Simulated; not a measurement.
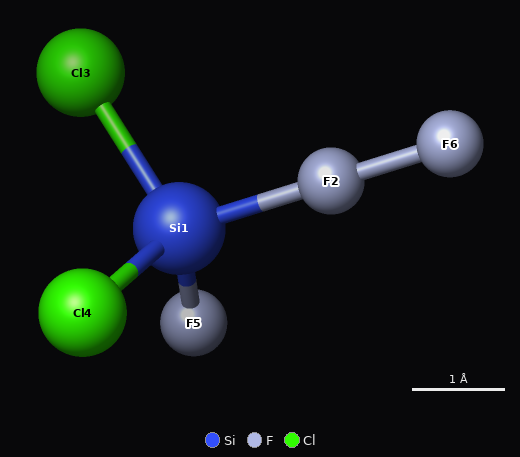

Fig. 1: The starting structure (ball-and-stick view, seen at a tilt; atoms are numbered from 1 in the order of the input).

**Run report: SiCl$_{2}$F$_{3}$, geometry relaxation**

The run: geometry relaxation of SiCl$_{2}$F$_{3}$, multiplicity 2. Method and program: UKS PBE-D4/def2-SVP.

The input holds or restrains some coordinates. It belongs to a series of runs on one base structure; here: pulled along the bonds that form and break, towards end B. Figures and captions count atoms from 1; the log counts them from 0 in places.

### Input
```yaml
crystal:
  periodic: [false, false, false]
  atoms:
    - { symbol: Si, position_ang: [0.0, 0.0, 0.0] }
    - { symbol: F, position_ang: [0.0, 0.0, 1.84] }
    - { symbol: Cl, position_ang: [2.0086, 0.0, -0.7093] }
    - { symbol: Cl, position_ang: [-1.0032, 1.7381, -0.7093] }
    - { symbol: F, position_ang: [-0.7489, -1.2974, -0.5295] }
    - { symbol: F, position_ang: [0.0, 0.0, 3.28] }
magnetization:
  spin_polarized: true
  initial_magnetization: 1
basis:
  gaussian: { orbitals: def2-SVP }
hamiltonian:
  xc: pbe
  dispersion: d4
relax:
  f_tol: 0.15
  max_steps: 25
  restrain:
    - { distance: [1, 5], at: 1.14, k: 30.0 }
    - { distance: [0, 1], at: 2.79, k: 30.0 }
output:
  orbitals: {}
```

Run on 4 threads of Arm Neoverse V1, 24 GiB of memory available, shared host.

Launch command:
```bash
dft run input.yaml --threads 4 --pin off --max-ram 5120MiB --backend cpu --events-out ev --progress --plain --runs-dir out
```

### Output
```
The last accepted step is kept in [file] (removed where the run ends without a failure and the disk answers)
Engine: dft, aarch64-unknown-linux-gnu
Functional definition: PBE
  parameter kappa = 0.804
  parameter beta = 0.06672455060314922
  exchange = pbe_x(kappa = kappa, mu = beta*pi^2/3)
  correlation = pbe_c(beta = beta)
1030 factors; their error is unknown
mean field evaluation 1: about -41031.2839 eV, gradient 3.0e1 eV
mean field evaluation 2: about -40991.7883 eV, gradient 9.5e1 eV
mean field evaluation 4: about -41034.3604 eV, gradient 4.4e0 eV
mean field evaluation 8: about -41034.4319 eV, gradient 2.2e-1 eV
mean field evaluation 16: about -41034.3523 eV, gradient 4.7e-4 eV
mean field -41034.35230186 eV, -1507.9846330104 hartree, gradient 2.0e-5 eV, S^2 0.752143; 0 other end points of the search recorded, 0 dependent functions left out
the calculation of the forces begins
reference -41034.35232630 eV, -1507.9846339084 hartree; 38, 37 occupied and 58, 59 virtual orbitals, 1030 factors
relax step   1: F+E_penalty+E_count = -41034.53218315 eV  Δ(F+E_penalty+E_count) = +0.000e0 eV  max|allowed force component| = 1.192e1 eV/Å  E_restraint = 14.88750000 eV  max|allowed force component, restraints' pulls added| = 2.801e1 eV/Å  Δτ_max = 0.0000 Å  (32 SCF iters, accepted)
  distance F 1 - F 5 = 1.4400 Å
  distance Si 0 - F 1 = 1.8400 Å
these checks for a lower state are left out or cut short: starts, cluster_reference, orbital_swaps, neighbouring_geometries, increment
1030 factors; their error is unknown
mean field -41033.83703221 eV, -1507.9656972001 hartree, gradient 5.2e-5 eV, S^2 0.753939; 0 other end points of the search recorded, 0 dependent functions left out
the calculation of the forces begins
reference -41033.83705758 eV, -1507.9656981323 hartree; 38, 37 occupied and 58, 59 virtual orbitals, 1030 factors
relax step   2: F+E_penalty+E_count = -41034.01308794 eV  Δ(F+E_penalty+E_count) = +5.191e-1 eV  max|allowed force component| = 8.529e0 eV/Å  E_restraint = 7.04232618 eV  max|allowed force component, restraints' pulls added| = 1.880e1 eV/Å  Δτ_max = 0.1975 Å  (35 SCF iters, accepted)
  distance F 1 - F 5 = 1.4305 Å
  distance Si 0 - F 1 = 2.1695 Å
these checks for a lower state are left out or cut short: starts, cluster_reference, orbital_swaps, neighbouring_geometries, increment
1030 factors; their error is unknown
mean field evaluation 32: about -41032.6153 eV, gradient 3.4e-4 eV
mean field -41032.61529594 eV, -1507.9207992203 hartree, gradient 1.4e-5 eV, S^2 0.752318; 0 other end points of the search recorded, 0 dependent functions left out
the calculation of the forces begins
reference -41032.61532243 eV, -1507.9208001938 hartree; 38, 37 occupied and 58, 59 virtual orbitals, 1030 factors
relax step   3: F+E_penalty+E_count = -41032.78682586 eV  Δ(F+E_penalty+E_count) = +1.226e0 eV  max|allowed force component| = 7.967e0 eV/Å  E_restraint = 1.52950033 eV  max|allowed force component, restraints' pulls added| = 5.475e0 eV/Å  Δτ_max = 0.1934 Å  (39 SCF iters, accepted)
  distance F 1 - F 5 = 1.3361 Å
  distance Si 0 - F 1 = 2.5380 Å
these checks for a lower state are left out or cut short: starts, cluster_reference, orbital_swaps, neighbouring_geometries, increment
1030 factors; their error is unknown
mean field -41032.75315232 eV, -1507.9258653488 hartree, gradient 5.9e-5 eV, S^2 0.752008; 0 other end points of the search recorded, 0 dependent functions left out
the calculation of the forces begins
reference -41032.75317906 eV, -1507.9258663316 hartree; 38, 37 occupied and 58, 59 virtual orbitals, 1030 factors
relax step   4: F+E_penalty+E_count = -41032.91673088 eV  Δ(F+E_penalty+E_count) = -1.299e-1 eV  max|allowed force component| = 6.485e0 eV/Å  E_restraint = 0.54554728 eV  max|allowed force component, restraints' pulls added| = 1.078e0 eV/Å  Δτ_max = 0.1992 Å  (37 SCF iters, accepted)
  distance F 1 - F 5 = 1.3227 Å
  distance Si 0 - F 1 = 2.7353 Å
these checks for a lower state are left out or cut short: starts, cluster_reference, orbital_swaps, neighbouring_geometries, increment
1030 factors; their error is unknown
mean field -41032.80078074 eV, -1507.9276156610 hartree, gradient 5.0e-5 eV, S^2 0.751925; 0 other end points of the search recorded, 0 dependent functions left out
the calculation of the forces begins
reference -41032.80080779 eV, -1507.9276166550 hartree; 38, 37 occupied and 58, 59 virtual orbitals, 1030 factors
relax step   5: F+E_penalty+E_count = -41032.96415880 eV  Δ(F+E_penalty+E_count) = -4.743e-2 eV  max|allowed force component| = 5.792e0 eV/Å  E_restraint = 0.51571280 eV  max|allowed force component, restraints' pulls added| = 3.087e0 eV/Å  Δτ_max = 0.1921 Å  (35 SCF iters, accepted)
  distance F 1 - F 5 = 1.3254 Å
  distance Si 0 - F 1 = 2.7897 Å
these checks for a lower state are left out or cut short: starts, cluster_reference, orbital_swaps, neighbouring_geometries, increment
1030 factors; their error is unknown
mean field -41032.97627852 eV, -1507.9340650853 hartree, gradient 6.1e-5 eV, S^2 0.752185; 0 other end points of the search recorded, 0 dependent functions left out
the calculation of the forces begins
reference -41032.97630480 eV, -1507.9340660510 hartree; 38, 37 occupied and 58, 59 virtual orbitals, 1030 factors
relax step   6: F+E_penalty+E_count = -41033.13980094 eV  Δ(F+E_penalty+E_count) = -1.756e-1 eV  max|allowed force component| = 5.030e0 eV/Å  E_restraint = 0.55461016 eV  max|allowed force component, restraints' pulls added| = 6.260e-1 eV/Å  Δτ_max = 0.1998 Å  (35 SCF iters, accepted)
  distance F 1 - F 5 = 1.3322 Å
  distance Si 0 - F 1 = 2.7849 Å
these checks for a lower state are left out or cut short: starts, cluster_reference, orbital_swaps, neighbouring_geometries, increment
1030 factors; their error is unknown
mean field -41033.07289559 eV, -1507.9376156972 hartree, gradient 7.5e-5 eV, S^2 0.752079; 0 other end points of the search recorded, 0 dependent functions left out
the calculation of the forces begins
reference -41033.07292237 eV, -1507.9376166813 hartree; 38, 37 occupied and 58, 59 virtual orbitals, 1030 factors
relax step   7: F+E_penalty+E_count = -41033.23599003 eV  Δ(F+E_penalty+E_count) = -9.619e-2 eV  max|allowed force component| = 4.945e0 eV/Å  E_restraint = 0.65540955 eV  max|allowed force component, restraints' pulls added| = 1.753e0 eV/Å  Δτ_max = 0.1943 Å  (35 SCF iters, rejected (line search))
  distance F 1 - F 5 = 1.3485 Å
  distance Si 0 - F 1 = 2.7751 Å
these checks for a lower state are left out or cut short: starts, cluster_reference, orbital_swaps, neighbouring_geometries, increment
1030 factors; their error is unknown
mean field evaluation 64: about -41032.9594 eV, gradient 6.3e-5 eV
mean field -41032.95936804 eV, -1507.9334436366 hartree, gradient 6.3e-5 eV, S^2 0.751980; 0 other end points of the search recorded, 0 dependent functions left out
the calculation of the forces begins
reference -41032.95939476 eV, -1507.9334446186 hartree; 38, 37 occupied and 58, 59 virtual orbitals, 1030 factors
relax step   8: F+E_penalty+E_count = -41033.12255309 eV  Δ(F+E_penalty+E_count) = +1.725e-2 eV  max|allowed force component| = 5.554e0 eV/Å  E_restraint = 0.51623878 eV  max|allowed force component, restraints' pulls added| = 7.857e-2 eV/Å  Δτ_max = 0.0972 Å  (35 SCF iters, accepted)
  distance F 1 - F 5 = 1.3255 Å
  distance Si 0 - F 1 = 2.7852 Å
```

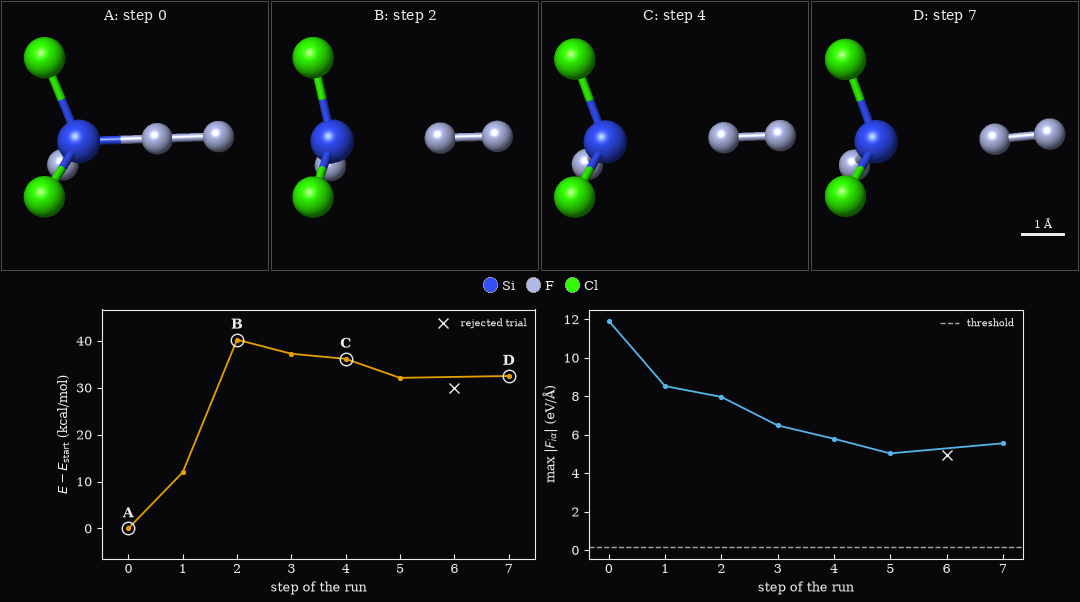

Fig. 2: Frames of the restrained relaxation (ball-and-stick view, seen at a tilt) above the curves, on which the letters mark them (the first geometry is step 0 here and step 1 in the log).

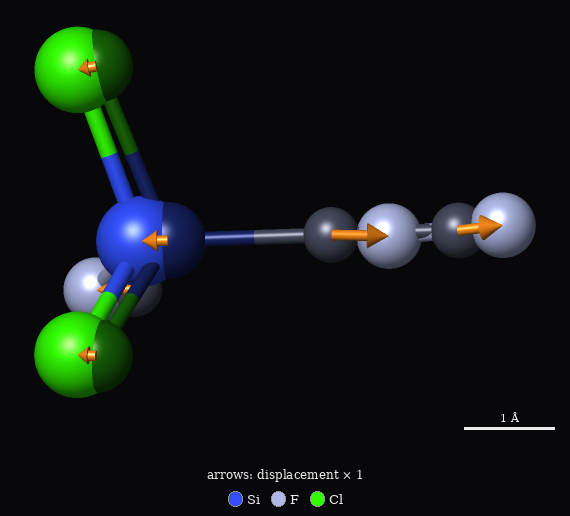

Fig. 3: Start (faint) and end (solid) with the displacements as orange arrows, at true length (ball-and-stick view, seen at a tilt). The two geometries are laid on each other by the best rigid fit. The largest move after the best rigid fit is that of F2, 0.65 Å. By element the largest moves are F 0.65 Å, Si 0.30 Å, Cl 0.22 Å. Among the contacts that change: Si1–F2 1.840 → 2.785 Å, F2–F6 1.440 → 1.325 Å, Si1–Cl3 2.130 → 2.068 Å, Si1–F5 1.589 → 1.631 Å. Bonds break: Si1–F2 (1.84 → 2.79 Å). Among the angles that change: Cl3–Si1–Cl4 109.5° → 111.5°. After 7 geometry steps the energy has risen by 32.5 kcal/mol. The largest force component goes from 12 to 5.6 eV/Å. The line search rejected the trial step at point 6 (counted from 0) and went back. (Atoms are counted from 1 in the order of the input.)

```
1030 factors; their error is unknown
mean field -41032.95936804 eV, -1507.9334436366 hartree, gradient 6.3e-5 eV, S^2 0.751980; 1 other end points of the search recorded, 0 dependent functions left out
the calculation of the forces begins
reference -41032.95939476 eV, -1507.9334446186 hartree; 38, 37 occupied and 58, 59 virtual orbitals, 1030 factors
Total energy: -41033.12257981 eV, -1507.9394415587 hartree
Atom 0 at     0.002507     0.003200    -0.299730 Å, force    -0.022610    -0.039340     0.199142 eV/Å
Atom 1 at    -0.049448    -0.086147     2.483592 Å, force    -0.425370    -0.743149    -5.554159 eV/Å
Atom 2 at     1.974351    -0.000530    -0.922457 Å, force     0.001481     0.021649    -0.019026 eV/Å
Atom 3 at    -0.986741     1.709084    -0.922054 Å, force     0.017965     0.012168    -0.019051 eV/Å
Atom 4 at    -0.743865    -1.289377    -0.958169 Å, force    -0.007065    -0.012214    -0.015032 eV/Å
Atom 5 at     0.059697     0.104470     3.790719 Å, force     0.435599     0.760886     5.408126 eV/Å
Dipole moment:     0.039854     0.068961     0.012916 e Å
```

### Trajectory as extended XYZ (Å, eV, eV/Å), 8 frames, from step=1 to step=8
```
6
Properties=species:S:1:pos:R:3:forces:R:3 step=1 energy=-41034.53218
Si    0.0000    0.0000    0.0000    1.1904   2.0300   0.4856
F     0.0000    0.0000    1.8400   -0.0096  -0.0172 -11.9230
Cl    2.0086    0.0000   -0.7093   -1.3403  -0.0548   0.5669
Cl   -1.0032    1.7381   -0.7093    0.6133  -1.1716   0.5609
F    -0.7489   -1.2974   -0.5295   -0.4379  -0.7593  -0.1359
F     0.0000    0.0000    3.2800   -0.0159  -0.0271  10.4454
6
Properties=species:S:1:pos:R:3:forces:R:3 step=2 energy=-41034.01309
Si    0.0132    0.0223   -0.1958    0.5374   0.9077   2.1972
F     0.0081    0.0139    1.9736    0.0545   0.0929  -8.5287
Cl    2.0063   -0.0033   -0.7209   -0.3956  -0.0406  -0.1576
Cl   -1.0051    1.7348   -0.7210    0.1557  -0.3502  -0.1613
F    -0.7642   -1.3239   -0.5680   -0.2918  -0.5066  -0.4484
F    -0.0018   -0.0030    3.4040   -0.0602  -0.1033   7.0988
6
Properties=species:S:1:pos:R:3:forces:R:3 step=3 energy=-41032.78683
Si    0.0247    0.0417   -0.3879   -0.0236  -0.0402   2.9949
F     0.0063    0.0109    2.1499    0.0653   0.1121  -7.9673
Cl    2.0113   -0.0051   -0.7429    0.7477  -0.0617  -0.8739
Cl   -1.0093    1.7385   -0.7431   -0.4274   0.6180  -0.8739
F    -0.7736   -1.3402   -0.5900   -0.3016  -0.5240  -0.9736
F    -0.0030   -0.0051    3.4859   -0.0604  -0.1042   7.6938
6
Properties=species:S:1:pos:R:3:forces:R:3 step=4 energy=-41032.91673
Si    0.0290    0.0489   -0.3859   -0.6255  -1.0769   1.4550
F     0.0006    0.0015    2.3488    0.0003   0.0018  -6.4847
Cl    2.0338   -0.0059   -0.8573   -0.0022  -0.0011  -0.4933
Cl   -1.0212    1.7577   -0.8573    0.0017  -0.0036  -0.4926
F    -0.7879   -1.3652   -0.7479    0.6236   1.0778  -0.2958
F     0.0021    0.0036    3.6715    0.0022   0.0020   6.3115
6
Properties=species:S:1:pos:R:3:forces:R:3 step=5 energy=-41032.96416
Si   -0.0046   -0.0091   -0.3209    1.7815   3.0870   1.6343
F     0.0009    0.0020    2.4687   -0.0393  -0.0671  -5.7918
Cl    1.9807   -0.0216   -0.9420   -0.1757   0.0220  -0.0270
Cl   -1.0082    1.7040   -0.9420    0.1074  -0.1412  -0.0268
F    -0.7209   -1.2496   -0.8859   -1.7059  -2.9550  -1.4139
F     0.0086    0.0150    3.7941    0.0321   0.0542   5.6252
6
Properties=species:S:1:pos:R:3:forces:R:3 step=6 energy=-41033.13980
Si    0.0067    0.0106   -0.2803   -0.0508  -0.0879   0.1051
F    -0.0973   -0.1697    2.4968   -0.7026  -1.2261  -5.0296
Cl    1.9715   -0.0177   -0.9104    0.1142   0.0902   0.0126
Cl   -1.0002    1.6981   -0.9100    0.0211   0.1439   0.0127
F    -0.7250   -1.2566   -0.9923   -0.1104  -0.1912   0.0060
F     0.1008    0.1760    3.7681    0.7285   1.2711   4.8931
6
Properties=species:S:1:pos:R:3:forces:R:3 step=7 energy=-41033.23599 accepted=F
Si    0.0095    0.0153   -0.3250   -0.0922  -0.1585   0.5445
F    -0.0035   -0.0060    2.4501   -0.0727  -0.1285  -4.9449
Cl    1.9828   -0.0049   -0.9240    0.0048   0.0130  -0.1171
Cl   -0.9947    1.7142   -0.9236    0.0091   0.0106  -0.1170
F    -0.7548   -1.3082   -0.9035    0.0818   0.1411  -0.0548
F     0.0171    0.0303    3.7979    0.0693   0.1223   4.6892
6
Properties=species:S:1:pos:R:3:forces:R:3 step=8 energy=-41033.12255
Si    0.0025    0.0032   -0.2997   -0.0226  -0.0393   0.1991
F    -0.0494   -0.0861    2.4836   -0.4254  -0.7431  -5.5542
Cl    1.9744   -0.0005   -0.9225    0.0015   0.0216  -0.0190
Cl   -0.9867    1.7091   -0.9221    0.0180   0.0122  -0.0191
F    -0.7439   -1.2894   -0.9582   -0.0071  -0.0122  -0.0150
F     0.0597    0.1045    3.7907    0.4356   0.7609   5.4081
```

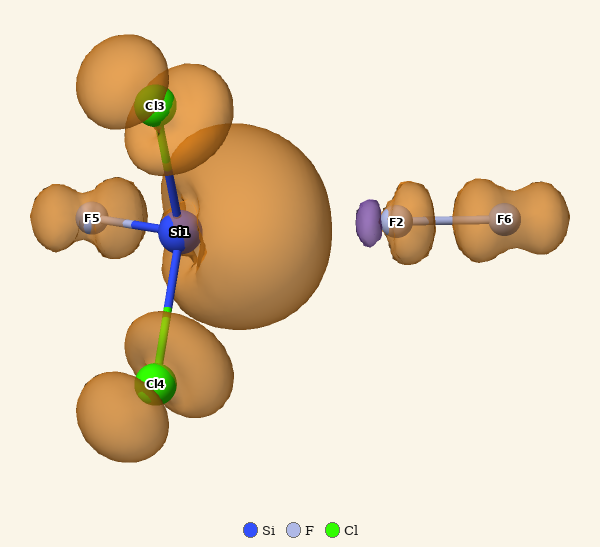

Fig. 4: Isosurfaces of the spin density at +0.02 (orange) and −0.02 e/Å³ (purple), seen at a tilt. The unpaired spin (1 electron) lies mostly on Si1 (about 0.6), Cl3 (about 0.1) and Cl4 (about 0.1), in electrons by Hirshfeld's partition.

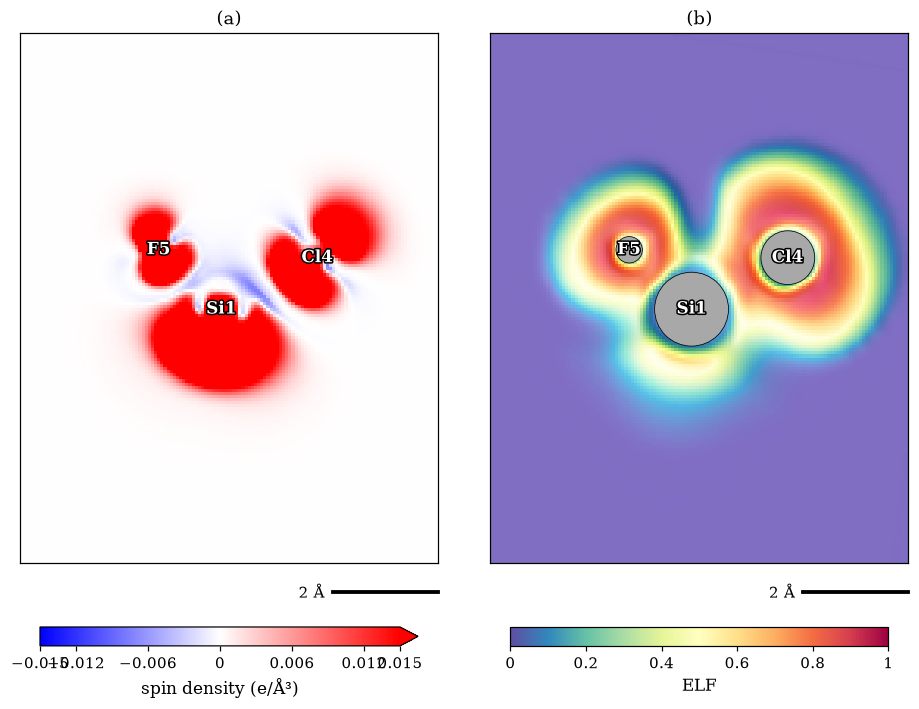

Fig. 5: (a) spin density (α minus β); (b) ELF on the plane of atoms Cl4, Si1 and F5. Grey discs, where drawn, cover atomic cores. Si–F (1.63 Å): the ELF peaks at about 0.85 between the atoms. Si–Cl (2.07 Å): the ELF peaks at about 0.85 between the atoms, which marks a polar covalent bond. The unpaired spin (1 electron) lies mostly on Si1 (about 0.6), Cl3 (about 0.1) and Cl4 (about 0.1), in electrons by Hirshfeld's partition.

### Key numbers

```tsv
quantity	value
outcome	converged under the restraints of the input
total energy	−41033.1226 eV
mean-field energy	−41032.9594 eV
⟨S²⟩	0.752
largest force (length of the vector) at the end, held atoms and coordinates included	5.620 eV/Å
wall time	13 s (CPU time 50 s)
peak memory	0.17 GiB
```
